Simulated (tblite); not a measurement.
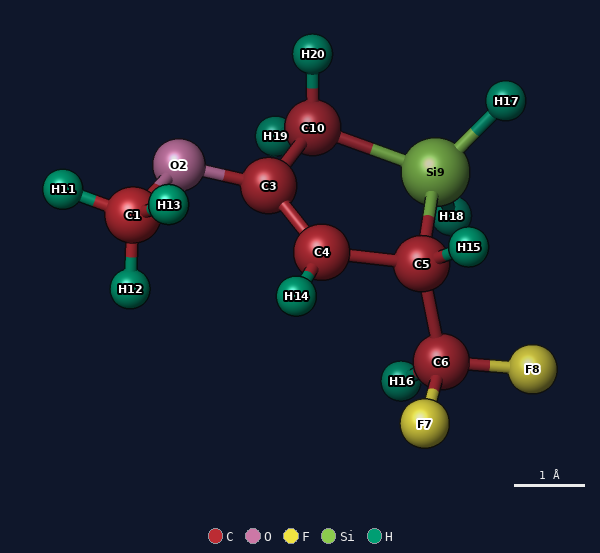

Figure 1. The structure as given in the input (ball-and-stick view, seen at a tilt; atoms are numbered from 1 in the order of the input). Bond lengths as drawn: C–C 1.37 to 1.53 Å, C–F 1.35 to 1.37 Å, C–H 1.08 to 1.10 Å, C–O 1.36 to 1.42 Å, C–Si 1.89 to 1.92 Å and H–Si 1.49 Å.

**Run report: C₆H₁₀F₂OSi, geometry relaxation**

The run: geometry relaxation of C₆H₁₀F₂OSi. Method and program: GFN2-xTB geometry optimisation, gas phase (tblite 0.8.0).

It belongs to a series of runs on one base structure; here: H on C replaced by CHF2.

Input file:
```
{"job": {"kind": "relax", "xc": "GFN2-xTB", "basis": "xTB"}, "charge": 0, "multiplicity": 1}
C      2.940000    -0.215800    -1.036500
O      2.203400    -0.887500    -0.024900
C      0.948500    -0.456900     0.262200
C      0.268800     0.562800    -0.344900
C     -1.147600     0.871800     0.138500
C     -2.178400     0.773000    -0.989100
F     -1.848000     1.652200    -1.979900
F     -3.382900     1.174500    -0.522500
Si    -1.464300    -0.411500     1.533700
C      0.243000    -1.216000     1.374300
H      3.912200    -0.685600    -1.123100
H      2.422400    -0.310900    -2.000700
H      3.077100     0.840900    -0.764300
H      0.693000     1.161400    -1.134900
H     -1.164100     1.887200     0.569200
H     -2.270900    -0.224400    -1.411700
H     -1.659900     0.250000     2.857200
H     -2.552400    -1.365800     1.165100
H      0.146800    -2.269800     1.115400
H      0.808100    -1.118800     2.313900
```

The first line tells a small driver script what to run in tblite; the rest is the geometry in Å.

Run as:
```bash
OMP_NUM_THREADS=1 python <driver script> task.json out
```

Output:
```
step      E/eV     max force
  0    -903.02208    1.880
  1    -903.08976    1.267
  2    -903.12480    0.385
  3    -903.14422    0.260
  4    -903.15429    0.214
  5    -903.16148    0.193
  6    -903.16802    0.234
  7    -903.17389    0.182
  8    -903.17745    0.129
  9    -903.17888    0.076
 10    -903.17955    0.080
 11    -903.18011    0.068
 12    -903.18062    0.058
 13    -903.18104    0.053
 14    -903.18143    0.055
 15    -903.18185    0.057
 16    -903.18224    0.051
 17    -903.18254    0.035
 18    -903.18278    0.041
 19    -903.18306    0.054
 20    -903.18345    0.056
 21    -903.18392    0.064
 22    -903.18447    0.051
 23    -903.18506    0.055
 24    -903.18571    0.065
 25    -903.18631    0.068
 26    -903.18677    0.067
 27    -903.18713    0.048
 28    -903.18744    0.040
 29    -903.18774    0.038
 30    -903.18803    0.048
 31    -903.18827    0.045
 32    -903.18848    0.033
 33    -903.18869    0.031
 34    -903.18888    0.031
 35    -903.18904    0.027
 36    -903.18919    0.024
 37    -903.18934    0.025
 38    -903.18949    0.037
 39    -903.18965    0.041
 40    -903.18978    0.035
 41    -903.18989    0.025
 42    -903.18998    0.023
 43    -903.19005    0.022
 44    -903.19009    0.015
 45    -903.19012    0.019
 46    -903.19016    0.019
 47    -903.19022    0.014
 48    -903.19027    0.017
 49    -903.19032    0.018
 50    -903.19038    0.018
 51    -903.19045    0.018
 52    -903.19050    0.015
 53    -903.19053    0.015
 54    -903.19056    0.014
 55    -903.19058    0.012
 56    -903.19061    0.011
 57    -903.19062    0.007
```

Trajectory as extended XYZ (Å, eV, eV/Å), 11 of the 58 frames kept, from step=0 to step=57:
```
20
Properties=species:S:1:pos:R:3:forces:R:3 step=0 energy=-903.02208
C     2.9400   -0.2158   -1.0365   -0.5270   0.1360   0.1340
O     2.2034   -0.8875   -0.0249    0.2360  -0.0330   0.0010
C     0.9485   -0.4569    0.2622   -1.1950   1.2730  -0.6960
C     0.2688    0.5628   -0.3449    0.3730  -1.3120   0.9460
C    -1.1476    0.8718    0.1385    0.6070  -0.3540   0.1210
C    -2.1784    0.7730   -0.9891    0.8740   0.9150   0.6840
F    -1.8480    1.6522   -1.9799   -0.2180  -0.2170  -0.1040
F    -3.3829    1.1745   -0.5225   -0.2490  -0.0890  -0.1040
Si   -1.4643   -0.4115    1.5337   -0.5410   0.0730   0.1780
C     0.2430   -1.2160    1.3743    0.3110   0.2810  -0.0600
H     3.9122   -0.6856   -1.1231    0.0710  -0.2080   0.1970
H     2.4224   -0.3109   -2.0007    0.0500   0.1880   0.1050
H     3.0771    0.8409   -0.7643   -0.0830  -0.1470  -0.1780
H     0.6930    1.1614   -1.1349   -0.1120  -0.0170   0.0430
H    -1.1641    1.8872    0.5692   -0.1550  -0.1450  -0.4580
H    -2.2709   -0.2244   -1.4117   -0.0450  -0.1870  -0.2130
H    -1.6599    0.2500    2.8572   -0.0230  -0.2400  -0.4600
H    -2.5524   -1.3658    1.1651    0.2990   0.3440   0.1920
H     0.1468   -2.2698    1.1154    0.3360  -0.0020   0.0990
H     0.8081   -1.1188    2.3139   -0.0090  -0.2590  -0.4260
20
Properties=species:S:1:pos:R:3:forces:R:3 step=6 energy=-903.16802
C     2.9155   -0.2166   -1.0252   -0.0410   0.0220   0.0140
O     2.1890   -0.8803   -0.0151   -0.0180   0.0010  -0.0140
C     0.9256   -0.4488    0.2561    0.0110  -0.0280   0.0180
C     0.2619    0.5417   -0.3302   -0.0500   0.0900  -0.0700
C    -1.1273    0.8595    0.1528    0.0160   0.0830  -0.0570
C    -2.1422    0.7913   -0.9657   -0.0010   0.0470  -0.0500
F    -1.8557    1.6454   -1.9840    0.0720   0.0740   0.0150
F    -3.3714    1.1642   -0.5225   -0.0870   0.0270   0.0900
Si   -1.4723   -0.4121    1.5356   -0.0410  -0.0030   0.0230
C     0.2412   -1.2052    1.3634    0.1460  -0.0870   0.0150
H     3.8868   -0.7054   -1.0867   -0.0430  -0.0580   0.0680
H     2.4169   -0.2887   -1.9966   -0.0520  -0.0250   0.0170
H     3.0638    0.8394   -0.7817   -0.0320   0.0270   0.0340
H     0.6696    1.1490   -1.1201   -0.0120   0.0270  -0.0600
H    -1.1641    1.8873    0.5229    0.0390   0.1020   0.0010
H    -2.2542   -0.2022   -1.4095    0.0690  -0.2110  -0.0750
H    -1.6747    0.2350    2.8270   -0.0610   0.0320   0.0530
H    -2.5439   -1.3396    1.1841   -0.0780  -0.0120   0.0100
H     0.1988   -2.2622    1.1185    0.0480  -0.1470  -0.0870
H     0.8315   -1.1410    2.2738    0.1160   0.0370   0.0530
20
Properties=species:S:1:pos:R:3:forces:R:3 step=11 energy=-903.18011
C     2.9064   -0.2148   -1.0211   -0.0070  -0.0050   0.0020
O     2.1800   -0.8779   -0.0147    0.0140  -0.0340   0.0100
C     0.9192   -0.4474    0.2544   -0.0240   0.0230  -0.0160
C     0.2583    0.5453   -0.3350    0.0110  -0.0170   0.0220
C    -1.1258    0.8680    0.1528   -0.0320  -0.0020   0.0000
C    -2.1398    0.7912   -0.9684   -0.0020  -0.0030   0.0150
F    -1.8498    1.6541   -1.9794   -0.0110  -0.0020   0.0320
F    -3.3712    1.1597   -0.5168    0.0160  -0.0500  -0.0430
Si   -1.4698   -0.4143    1.5376    0.0460  -0.0040  -0.0010
C     0.2517   -1.2165    1.3640   -0.0180   0.0120   0.0010
H     3.8711   -0.7174   -1.0677    0.0050   0.0150  -0.0180
H     2.4060   -0.2887   -1.9917   -0.0100  -0.0200   0.0030
H     3.0542    0.8423   -0.7784   -0.0090  -0.0090   0.0250
H     0.6627    1.1506   -1.1290    0.0070   0.0010  -0.0290
H    -1.1570    1.9029    0.5110    0.0050  -0.0050   0.0160
H    -2.2369   -0.2109   -1.4148    0.0230   0.0430   0.0050
H    -1.6897    0.2364    2.8277   -0.0150   0.0060   0.0090
H    -2.5549   -1.3335    1.1910   -0.0060   0.0160   0.0030
H     0.2229   -2.2765    1.1066    0.0130   0.0400   0.0010
H     0.8569   -1.1419    2.2686   -0.0050  -0.0060  -0.0380
20
Properties=species:S:1:pos:R:3:forces:R:3 step=17 energy=-903.18254
C     2.9020   -0.2192   -1.0180    0.0130  -0.0010  -0.0140
O     2.1772   -0.8863   -0.0140   -0.0150   0.0190  -0.0220
C     0.9182   -0.4457    0.2505    0.0010  -0.0080   0.0110
C     0.2584    0.5485   -0.3366   -0.0030  -0.0050  -0.0100
C    -1.1262    0.8709    0.1565    0.0210  -0.0020   0.0100
C    -2.1370    0.7912   -0.9666    0.0200  -0.0070  -0.0010
F    -1.8491    1.6644   -1.9686   -0.0160   0.0180   0.0010
F    -3.3780    1.1372   -0.5273    0.0130  -0.0200   0.0050
Si   -1.4655   -0.4120    1.5418   -0.0250   0.0140   0.0010
C     0.2531   -1.2126    1.3606   -0.0090  -0.0080   0.0190
H     3.8701   -0.7136   -1.0714    0.0080  -0.0120   0.0040
H     2.3989   -0.2964   -1.9870    0.0040   0.0180  -0.0010
H     3.0452    0.8368   -0.7672   -0.0150  -0.0050  -0.0150
H     0.6595    1.1475   -1.1383   -0.0140   0.0010   0.0080
H    -1.1546    1.9048    0.5176   -0.0090  -0.0040  -0.0020
H    -2.2173   -0.2082   -1.4195    0.0310   0.0030  -0.0170
H    -1.6989    0.2386    2.8306    0.0140   0.0000  -0.0010
H    -2.5577   -1.3228    1.1945    0.0050   0.0000  -0.0010
H     0.2310   -2.2706    1.1006   -0.0290  -0.0160  -0.0060
H     0.8654   -1.1416    2.2587    0.0060   0.0140   0.0290
20
Properties=species:S:1:pos:R:3:forces:R:3 step=23 energy=-903.18506
C     2.8990   -0.2243   -1.0220   -0.0310   0.0120   0.0060
O     2.1703   -0.8961   -0.0228   -0.0040   0.0000  -0.0050
C     0.9156   -0.4478    0.2512    0.0200  -0.0080  -0.0150
C     0.2575    0.5472   -0.3359    0.0110   0.0380   0.0130
C    -1.1230    0.8742    0.1616    0.0060   0.0060   0.0080
C    -2.1229    0.7896   -0.9682   -0.0210   0.0020  -0.0120
F    -1.8583    1.6906   -1.9521    0.0130   0.0170   0.0030
F    -3.3759    1.0899   -0.5329   -0.0410  -0.0200   0.0190
Si   -1.4671   -0.4043    1.5473   -0.0080  -0.0150   0.0140
C     0.2505   -1.2091    1.3668    0.0160   0.0140  -0.0340
H     3.8705   -0.7152   -1.0732   -0.0510   0.0200   0.0020
H     2.3962   -0.2932   -1.9916    0.0200  -0.0250  -0.0180
H     3.0291    0.8318   -0.7667    0.0370   0.0070   0.0010
H     0.6478    1.1441   -1.1444    0.0260  -0.0140   0.0130
H    -1.1561    1.9064    0.5252    0.0130   0.0200  -0.0180
H    -2.1660   -0.2028   -1.4397    0.0080  -0.0130  -0.0270
H    -1.6987    0.2437    2.8374    0.0120   0.0070  -0.0020
H    -2.5603   -1.3121    1.1969    0.0000  -0.0060   0.0020
H     0.2170   -2.2653    1.0987    0.0040  -0.0080   0.0510
H     0.8696   -1.1366    2.2612   -0.0300  -0.0320   0.0010
20
Properties=species:S:1:pos:R:3:forces:R:3 step=28 energy=-903.18744
C     2.8907   -0.2239   -1.0273    0.0160  -0.0070  -0.0060
O     2.1630   -0.9026   -0.0335    0.0050  -0.0070   0.0140
C     0.9133   -0.4501    0.2500   -0.0280   0.0040   0.0140
C     0.2602    0.5527   -0.3296   -0.0050  -0.0230   0.0060
C    -1.1207    0.8791    0.1662   -0.0180   0.0110  -0.0180
C    -2.1141    0.7876   -0.9706    0.0010   0.0020   0.0050
F    -1.8678    1.7166   -1.9336   -0.0200   0.0060   0.0200
F    -3.3791    1.0398   -0.5357    0.0100  -0.0220  -0.0210
Si   -1.4691   -0.3994    1.5525    0.0190   0.0140  -0.0210
C     0.2476   -1.2064    1.3683   -0.0200  -0.0220   0.0190
H     3.8607   -0.7136   -1.0742    0.0370  -0.0150  -0.0060
H     2.3990   -0.2959   -2.0022   -0.0170   0.0080  -0.0040
H     3.0252    0.8307   -0.7681   -0.0090   0.0060  -0.0080
H     0.6482    1.1400   -1.1455    0.0310   0.0160   0.0160
H    -1.1548    1.9131    0.5246   -0.0070   0.0080  -0.0090
H    -2.1203   -0.1959   -1.4650   -0.0170   0.0160   0.0060
H    -1.6928    0.2505    2.8430    0.0030   0.0040  -0.0020
H    -2.5623   -1.3064    1.1998    0.0010   0.0010   0.0110
H     0.2046   -2.2650    1.1123    0.0220  -0.0100  -0.0080
H     0.8633   -1.1403    2.2655   -0.0030   0.0100  -0.0100
20
Properties=species:S:1:pos:R:3:forces:R:3 step=34 energy=-903.18888
C     2.8873   -0.2285   -1.0306    0.0000   0.0020   0.0000
O     2.1581   -0.9088   -0.0371    0.0060   0.0130  -0.0060
C     0.9090   -0.4540    0.2514    0.0220  -0.0030  -0.0010
C     0.2605    0.5535   -0.3251    0.0110   0.0120   0.0020
C    -1.1209    0.8855    0.1670    0.0140  -0.0130  -0.0020
C    -2.1086    0.7872   -0.9734   -0.0040  -0.0030   0.0000
F    -1.8855    1.7442   -1.9134   -0.0150   0.0060  -0.0150
F    -3.3835    0.9896   -0.5446   -0.0200   0.0100   0.0210
Si   -1.4679   -0.3933    1.5540   -0.0200   0.0090  -0.0060
C     0.2435   -1.2098    1.3702    0.0060   0.0040  -0.0070
H     3.8601   -0.7156   -1.0777   -0.0180  -0.0010   0.0000
H     2.3956   -0.2969   -2.0067   -0.0030  -0.0160   0.0190
H     3.0180    0.8273   -0.7719    0.0040  -0.0130   0.0060
H     0.6598    1.1419   -1.1354   -0.0040   0.0150   0.0170
H    -1.1567    1.9221    0.5195   -0.0020  -0.0220  -0.0020
H    -2.0856   -0.1858   -1.4858    0.0100  -0.0060  -0.0190
H    -1.6876    0.2583    2.8446    0.0070   0.0050  -0.0050
H    -2.5639   -1.2985    1.2077   -0.0060  -0.0010   0.0040
H     0.2043   -2.2694    1.1179    0.0020  -0.0040  -0.0090
H     0.8590   -1.1383    2.2665    0.0080   0.0040   0.0050
20
Properties=species:S:1:pos:R:3:forces:R:3 step=40 energy=-903.18978
C     2.8873   -0.2310   -1.0305   -0.0020  -0.0100   0.0080
O     2.1614   -0.9081   -0.0329   -0.0020   0.0100   0.0120
C     0.9118   -0.4539    0.2532   -0.0010   0.0140  -0.0060
C     0.2652    0.5561   -0.3216   -0.0090   0.0040  -0.0110
C    -1.1205    0.8824    0.1618   -0.0030   0.0050   0.0030
C    -2.1113    0.7865   -0.9772    0.0050  -0.0020  -0.0090
F    -1.9036    1.7539   -1.9109    0.0040  -0.0020   0.0090
F    -3.3866    0.9762   -0.5395    0.0280  -0.0210   0.0020
Si   -1.4691   -0.3929    1.5510   -0.0010  -0.0110   0.0030
C     0.2428   -1.2113    1.3687    0.0070   0.0070  -0.0080
H     3.8585   -0.7203   -1.0804   -0.0030  -0.0010  -0.0020
H     2.3898   -0.3040   -2.0030    0.0030   0.0060   0.0090
H     3.0206    0.8247   -0.7728    0.0060  -0.0120  -0.0110
H     0.6700    1.1554   -1.1208    0.0000   0.0030  -0.0070
H    -1.1592    1.9177    0.5153   -0.0040   0.0100   0.0130
H    -2.0788   -0.1812   -1.5000   -0.0190   0.0040   0.0000
H    -1.6802    0.2645    2.8405    0.0030   0.0010  -0.0070
H    -2.5681   -1.2973    1.2135   -0.0040   0.0000   0.0000
H     0.2077   -2.2711    1.1163   -0.0060   0.0040   0.0010
H     0.8570   -1.1357    2.2661   -0.0010  -0.0100   0.0020
20
Properties=species:S:1:pos:R:3:forces:R:3 step=46 energy=-903.19016
C     2.8866   -0.2344   -1.0297    0.0050   0.0040  -0.0020
O     2.1617   -0.9062   -0.0288    0.0030  -0.0010   0.0070
C     0.9123   -0.4508    0.2538   -0.0040   0.0020   0.0080
C     0.2667    0.5597   -0.3214    0.0030   0.0000   0.0070
C    -1.1197    0.8830    0.1609   -0.0040  -0.0020  -0.0010
C    -2.1086    0.7851   -0.9794   -0.0060   0.0000   0.0030
F    -1.9126    1.7631   -1.9040   -0.0020   0.0000   0.0050
F    -3.3847    0.9552   -0.5369   -0.0070   0.0030  -0.0020
Si   -1.4698   -0.3927    1.5497    0.0060  -0.0050   0.0040
C     0.2425   -1.2099    1.3675   -0.0080  -0.0010   0.0040
H     3.8566   -0.7247   -1.0821    0.0070  -0.0130   0.0010
H     2.3862   -0.3071   -2.0002   -0.0060  -0.0040  -0.0080
H     3.0226    0.8210   -0.7758    0.0120   0.0140  -0.0020
H     0.6729    1.1619   -1.1177   -0.0020  -0.0030  -0.0070
H    -1.1621    1.9175    0.5173   -0.0040   0.0010  -0.0040
H    -2.0704   -0.1771   -1.5117    0.0090  -0.0010   0.0050
H    -1.6757    0.2691    2.8377   -0.0020   0.0000  -0.0020
H    -2.5718   -1.2953    1.2169    0.0040   0.0020  -0.0010
H     0.2062   -2.2697    1.1150   -0.0010   0.0070  -0.0090
H     0.8561   -1.1370    2.2658   -0.0050  -0.0020  -0.0050
20
Properties=species:S:1:pos:R:3:forces:R:3 step=51 energy=-903.19045
C     2.8891   -0.2358   -1.0292   -0.0020  -0.0020  -0.0010
O     2.1649   -0.8998   -0.0219    0.0000   0.0120  -0.0030
C     0.9137   -0.4462    0.2566    0.0040   0.0050  -0.0010
C     0.2676    0.5634   -0.3197   -0.0110  -0.0040  -0.0040
C    -1.1207    0.8830    0.1611   -0.0020   0.0020  -0.0020
C    -2.1095    0.7837   -0.9789    0.0040   0.0000   0.0000
F    -1.9194    1.7688   -1.8971   -0.0090   0.0000  -0.0060
F    -3.3869    0.9422   -0.5356    0.0010   0.0030  -0.0040
Si   -1.4698   -0.3931    1.5494   -0.0060   0.0160  -0.0040
C     0.2414   -1.2090    1.3662    0.0070   0.0000  -0.0020
H     3.8555   -0.7345   -1.0827   -0.0070   0.0080  -0.0050
H     2.3826   -0.3106   -1.9970    0.0080  -0.0030   0.0050
H     3.0331    0.8210   -0.7821    0.0080  -0.0150   0.0000
H     0.6733    1.1638   -1.1182   -0.0050  -0.0010   0.0100
H    -1.1674    1.9176    0.5170    0.0060  -0.0030   0.0000
H    -2.0639   -0.1752   -1.5164    0.0050  -0.0010   0.0010
H    -1.6734    0.2728    2.8349   -0.0050   0.0010   0.0150
H    -2.5730   -1.2941    1.2186   -0.0010  -0.0050  -0.0020
H     0.2044   -2.2669    1.1069    0.0030  -0.0050  -0.0030
H     0.8533   -1.1405    2.2652    0.0040  -0.0090   0.0070
20
Properties=species:S:1:pos:R:3:forces:R:3 step=57 energy=-903.19062
C     2.8907   -0.2369   -1.0292    0.0030   0.0000   0.0000
O     2.1670   -0.8940   -0.0173    0.0000  -0.0020  -0.0030
C     0.9145   -0.4425    0.2589    0.0010   0.0020  -0.0010
C     0.2661    0.5642   -0.3197    0.0020   0.0050   0.0040
C    -1.1221    0.8837    0.1607   -0.0020   0.0000   0.0010
C    -2.1105    0.7835   -0.9793   -0.0040   0.0000  -0.0030
F    -1.9251    1.7704   -1.8967    0.0000  -0.0050  -0.0010
F    -3.3886    0.9375   -0.5360    0.0010  -0.0030  -0.0030
Si   -1.4705   -0.3915    1.5502    0.0010  -0.0020   0.0030
C     0.2413   -1.2085    1.3658    0.0000   0.0010   0.0000
H     3.8547   -0.7394   -1.0847    0.0000  -0.0050   0.0000
H     2.3820   -0.3130   -1.9955   -0.0020   0.0020   0.0030
H     3.0423    0.8193   -0.7856   -0.0030   0.0010  -0.0010
H     0.6721    1.1658   -1.1168    0.0010   0.0030   0.0000
H    -1.1684    1.9182    0.5168    0.0030   0.0020  -0.0020
H    -2.0608   -0.1749   -1.5176   -0.0010   0.0030   0.0000
H    -1.6742    0.2742    2.8367   -0.0020  -0.0050  -0.0020
H    -2.5726   -1.2945    1.2190    0.0040   0.0030   0.0020
H     0.2045   -2.2653    1.1011   -0.0050   0.0010   0.0010
H     0.8525   -1.1459    2.2660    0.0010  -0.0020   0.0000
```

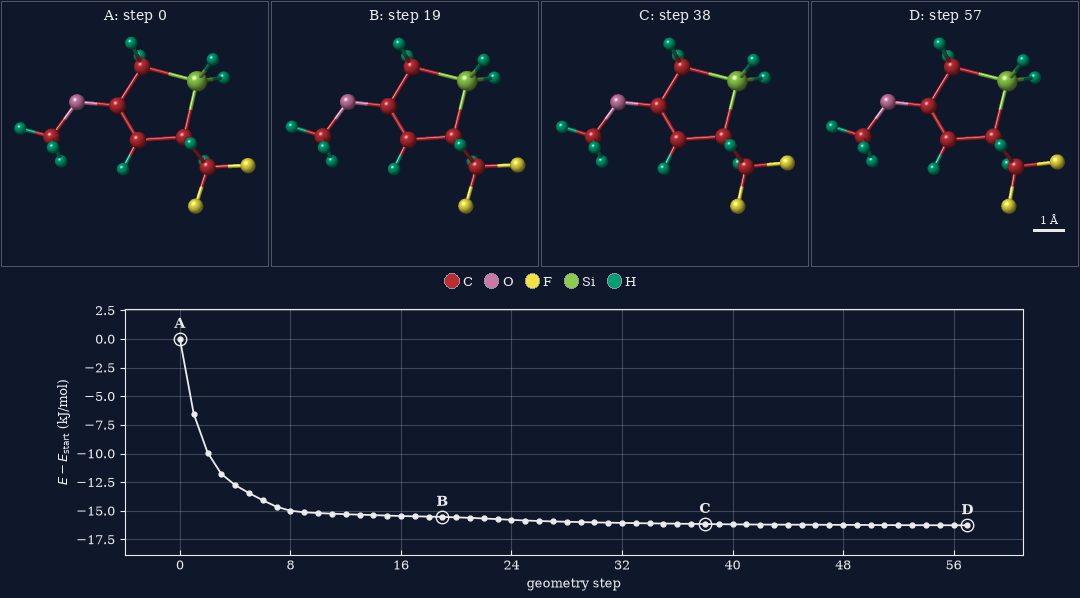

Figure 2. Frames of the relaxation (ball-and-stick view, seen on its broad side) above the curves, on which the letters mark them (steps are counted from 0).

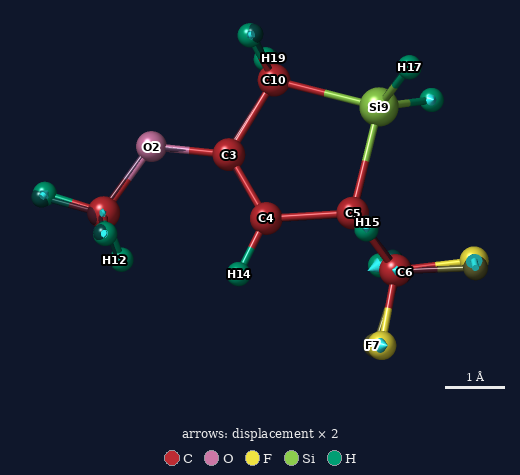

Figure 3. Start (faint) and end (solid) with the displacements as teal arrows, magnified 2 times (ball-and-stick view, seen on its broad side). The two geometries are laid on each other by the best rigid fit. The largest moves after the best rigid fit, 0.24 Å, are those of F8 and H16. Largest moves by element: H 0.24 Å, F 0.24 Å, C 0.07 Å, O 0.04 Å, Si 0.03 Å. Distances before and after: C3–C4 1.368 → 1.330 Å, Si9–H17 1.492 → 1.463 Å, C4–C5 1.528 → 1.503 Å, C5–C6 1.531 → 1.512 Å. Among the angles that change: Si9–C10–H19 110.6° → 114.1°, H19–C10–H20 109.5° → 106.0°, Si9–C5–H15 109.2° → 112.6°. Over 57 geometry steps the energy falls by 16.3 kJ/mol. Largest force component: 1.3 eV/Å at the start, 0.005 eV/Å at the end. (Atoms are counted from 1 in the order of the input.)

Key numbers:

```json
{"quantity": "outcome", "value": "converged"}
{"quantity": "total energy", "value": "−903.1906 eV"}
{"quantity": "hardware", "value": "1 CPU thread, shared host"}
{"quantity": "wall time", "value": "0.85 s"}
{"quantity": "peak memory", "value": "0.18 GiB"}
```

Hardware: one thread of Arm Neoverse N1. The machine was shared with other jobs.
